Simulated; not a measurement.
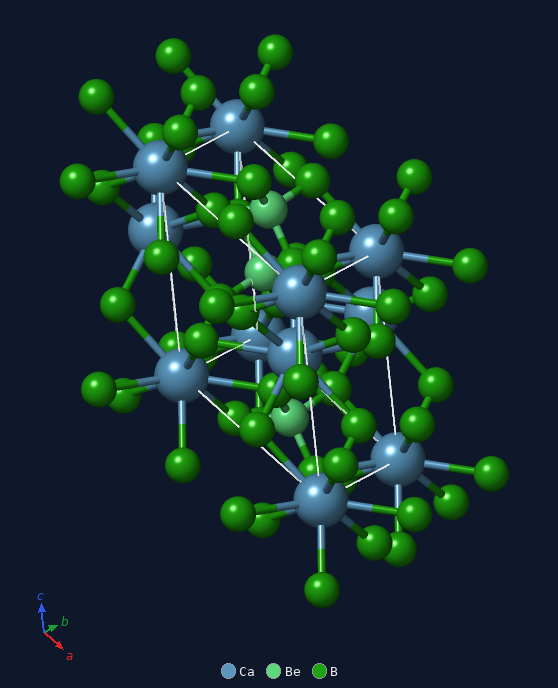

The structure above is drawn in ball-and-stick style and viewed slightly off an axis. The outline marks the simulation cell. The first bonded neighbours in the surrounding cells are also shown.

```yaml
crystal:
  lattice:
    - [-3.41300, 3.41300, 2.98461]
    - [3.41300, -3.41300, 2.98461]
    - [3.41300, 3.41300, -2.98461]
  atoms:
    - { symbol: Ca, position: [0.00000, 0.00000, 0.00000] }
    - { symbol: Ca, position: [0.75000, 0.25000, 0.50000] }
    - { symbol: Be, position: [0.50000, 0.50000, 0.00000] }
    - { symbol: Be, position: [0.25000, 0.75000, 0.50000] }
    - { symbol: B, position: [0.51000, 0.34000, 0.17000] }
    - { symbol: B, position: [0.09000, 0.42000, 0.33000] }
    - { symbol: B, position: [0.17000, 0.34000, 0.83000] }
    - { symbol: B, position: [0.09000, 0.76000, 0.67000] }
    - { symbol: B, position: [0.24000, 0.91000, 0.33000] }
    - { symbol: B, position: [0.66000, 0.49000, 0.83000] }
    - { symbol: B, position: [0.58000, 0.91000, 0.67000] }
    - { symbol: B, position: [0.66000, 0.83000, 0.17000] }
```

The calculation used DFT, PAW plane waves, r2SCAN, with E_cut = 500 eV, an 8×8×8 sampling of the Brillouin zone, Fermi-Dirac smearing of 0.1 eV, no spin polarisation. The pressure of the cell is 41 GPa.

Q: State the Bader charges by element.

A: Ca +1.07 e; Be +1.36 e; B -0.61 e.

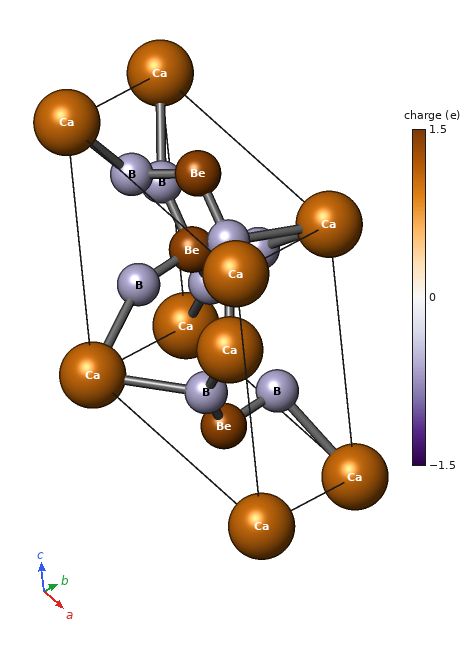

The atoms coloured by those charges.

The model is a generated cell, made by putting these elements into a known structure type (the compound may or may not exist in this form); its atoms and cell weren't optimised. It went into a calculation with the program.

At this level of theory the cell isn't at rest (compressed, at 41 GPa and force components up to 2.9 eV/Å), so its distances can differ from those at equilibrium, the more so the softer the solid.

Timing: the run behind this (12 atoms in its input) needed 2.4 min of wall time on one thread (processor not recorded). The program was a development build.
